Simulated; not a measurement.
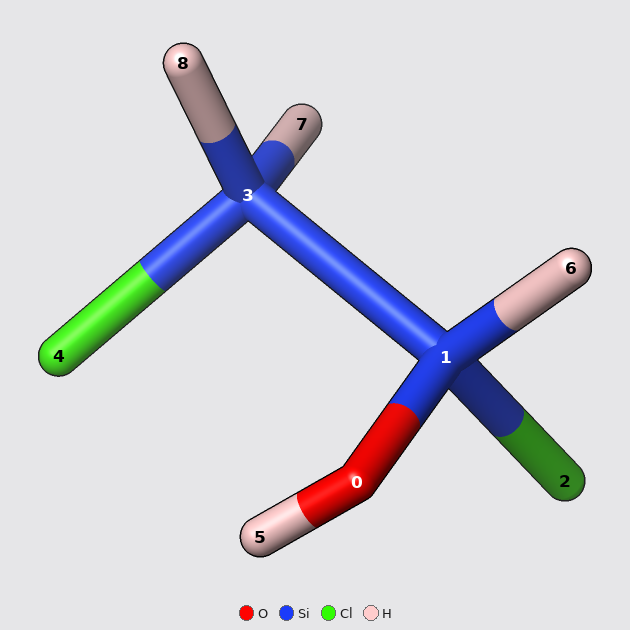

The picture shows the input geometry. Atoms are numbered from 0, in the order of the input.

The calculation was set up as follows.

```yaml
crystal:
  periodic: [false, false, false]
  atoms:
    - {symbol: O, position_ang: [-1.849997, 0.527509, -0.536347]}
    - {symbol: Si, position_ang: [-0.875381, -0.609484, 0.121134]}
    - {symbol: Cl, position_ang: [-0.604979, -2.205630, -1.152949]}
    - {symbol: Si, position_ang: [1.252730, 0.311205, 0.474689]}
    - {symbol: Cl, position_ang: [1.577606, 1.465121, -1.214965]}
    - {symbol: H, position_ang: [-1.484066, 1.057265, -1.249307]}
    - {symbol: H, position_ang: [-1.574417, -1.109291, 1.323944]}
    - {symbol: H, position_ang: [2.335675, -0.697250, 0.564861]}
    - {symbol: H, position_ang: [1.311330, 1.214356, 1.651842]}
basis:
  gaussian: {orbitals: def2-SVP}
hamiltonian: {xc: {name: r2SCAN}, dispersion: d3bj}
md: {timestep: 1 fs, n_steps: 50, ensemble: nvt_langevin, temperature: 1000, initial_velocities: maxwell_boltzmann, friction: 0.01, seed: 904}
```

It was started with:

```sh
dft run in.yaml --threads 4 --pin off --events-out ev --progress --plain --max-ram 10444MiB
```

Result (its end):

```
mean field -42897.54437693 eV, -1576.4556788524 hartree, gradient 9.1e-6 eV, S^2 0.000000; 1 other end points of the search recorded, 0 dependent functions left out
the calculation of the forces begins
reference -42897.54438609 eV, -1576.4556791888 hartree; 37, 37 occupied and 69, 69 virtual orbitals, 1157 factors
md step    50: t =    50.00 fs  T =   817.8 K  F+E_penalty+E_count = -42897.62562239 eV  E_kin = 0.951325 eV  (29 SCF iters, 3 dispersion substeps)
Total energy: -42897.62563155 eV, -1576.4586649043 hartree
Atom 0 at    -1.670284     0.525569    -0.699524 Å, force    -1.352230    -1.019004     0.614860 eV/Å
Atom 1 at    -0.943392    -0.778799     0.004498 Å, force    -0.475755     0.134488     0.875151 eV/Å
Atom 2 at    -0.522920    -2.298585    -1.390435 Å, force    -0.380376     0.231147     0.604655 eV/Å
Atom 3 at     1.092955     0.210664     0.568646 Å, force     1.099442     0.498122    -0.989011 eV/Å
Atom 4 at     1.453852     1.589288    -1.033384 Å, force    -0.491000    -0.188894     0.018398 eV/Å
Atom 5 at    -1.077302     1.131761    -1.098540 Å, force     1.143032     1.210014    -1.010419 eV/Å
Atom 6 at    -1.889448    -0.990483     1.262037 Å, force     0.906428    -0.515835    -1.315766 eV/Å
Atom 7 at     2.450650    -0.466946     0.423206 Å, force    -0.656538    -0.101992     0.739039 eV/Å
Atom 8 at     0.861007     1.177919     1.670488 Å, force     0.206997    -0.248045     0.463093 eV/Å
Dipole moment:     0.066717    -0.130695     0.408254 e Å
```

The run converged.

The calculation behind this (9 atoms in its input) took 1.9 min on 4 threads of Arm Neoverse V2. The host was shared with other jobs. The program was a development build.
